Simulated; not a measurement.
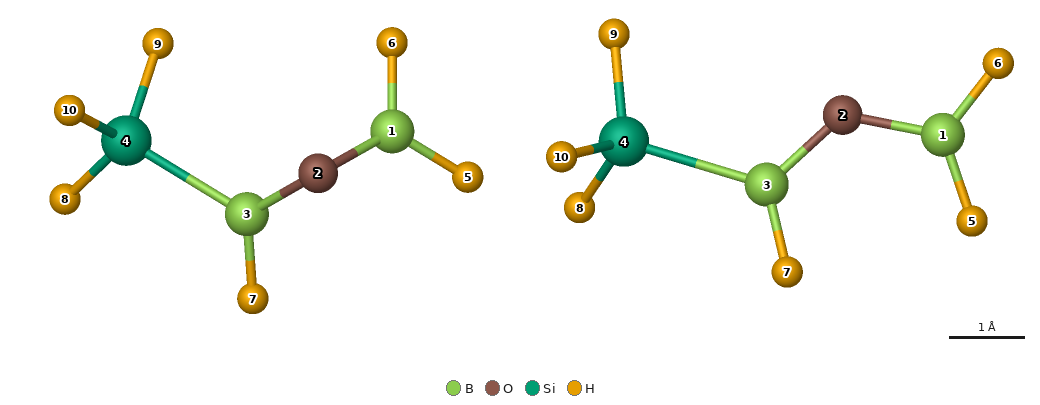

Two geometries of B2SiH6O (coarse preliminary run), drawn at one scale. One is the start of a relaxation, the other its converged end. Style: ball-and-stick. Shown face on.

Level of theory: RKS PBE-D4/def2-SVP. Set-up: force threshold 0.03 eV/Å; at most 200 steps.

> Which geometry has the lower energy?

The right one is the relaxed one. The start comes from a force field. O2 moves most after the best rigid fit: 1.28 Å. By element the largest moves are O 1.28 Å, H 1.25 Å, B 0.41 Å, Si 0.31 Å. Near-neighbour distances that change, for instance: B3–Si4 1.936 → 2.036 Å, O2–B3 1.459 → 1.379 Å, Si4–H10 1.435 → 1.511 Å, Si4–H8 1.463 → 1.509 Å. Bond angles that change, for instance: B1–O2–B3 103.4° → 126.2°, H5–B1–H6 114.8° → 123.2°, B3–Si4–H9 107.5° → 114.1°. Among other motions, groups turn about B1–O2 by about 95°, O2–B3 by about 80°, B3–Si4 by about 50°. Over 20 geometry steps the energy falls by 1.215 eV. Largest force component: 2.5 eV/Å at the start, 0.013 eV/Å at the end. The forces were under the threshold at step 12 (counted from 0), but the run went on from there. The run took 30 s on 2 threads of Arm Neoverse V1, on a shared host.
